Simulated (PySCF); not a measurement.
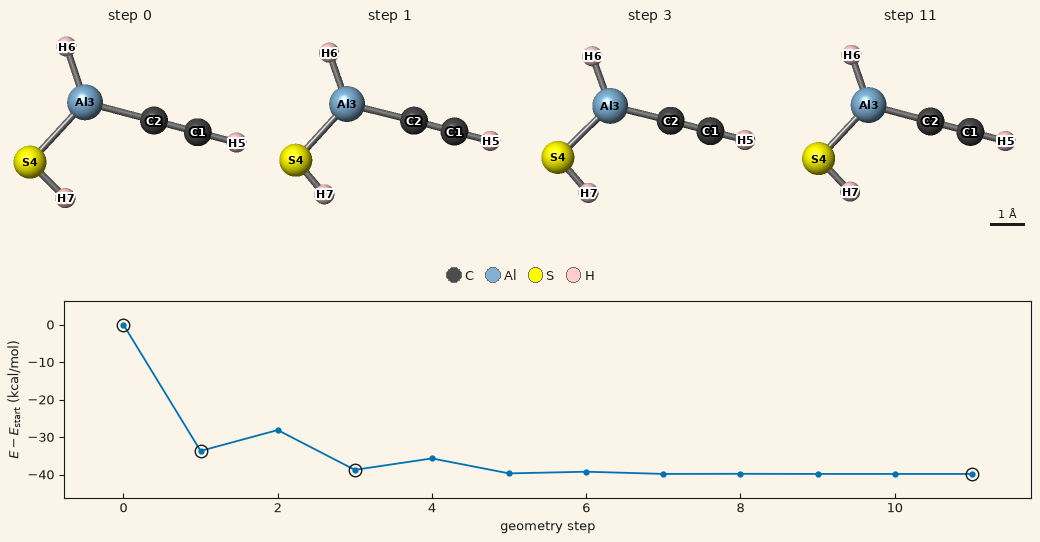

Frames of a relaxation of C₂H₃AlS, marked on the history of the run. Style: ball-and-stick. Shown face on.



These are results of RKS PBE-D4/def2-SVP, density fitting in PySCF 2.14.0, not measurements. 

**Describe the path.**

Over 11 geometry steps the energy falls by 39.8 kcal/mol. The largest move after the best rigid fit is that of H5, 0.33 Å. Largest moves by element: H 0.33 Å, S 0.28 Å, C 0.22 Å, Al 0.13 Å. Among the contacts that change: Al3–S4 2.437 → 2.195 Å, C2–Al3 2.129 → 1.913 Å, Al3–H6 1.761 → 1.586 Å, S4–H7 1.506 → 1.364 Å. Cost: 59 s on 2 threads of Intel Xeon @ 2.60GHz, with other jobs on the host. From step 0 to 1: H6 moves most (0.20 Å), energy −33.7 kcal/mol. From step 1 to 3: H5 moves most (0.15 Å), energy −5.05 kcal/mol. From step 3 to 11: H7 moves most (0.07 Å), energy −1.09 kcal/mol.

| step | E − E(0), kcal/mol |
| --- | --- |
| 0 | 0.00 |
| 1 | -33.71 |
| 2 | -28.14 |
| 3 | -38.75 |
| 4 | -35.71 |
| 5 | -39.70 |
| 6 | -39.25 |
| 7 | -39.84 |
| 8 | -39.81 |
| 9 | -39.85 |
| 10 | -39.85 |
| 11 | -39.85 |
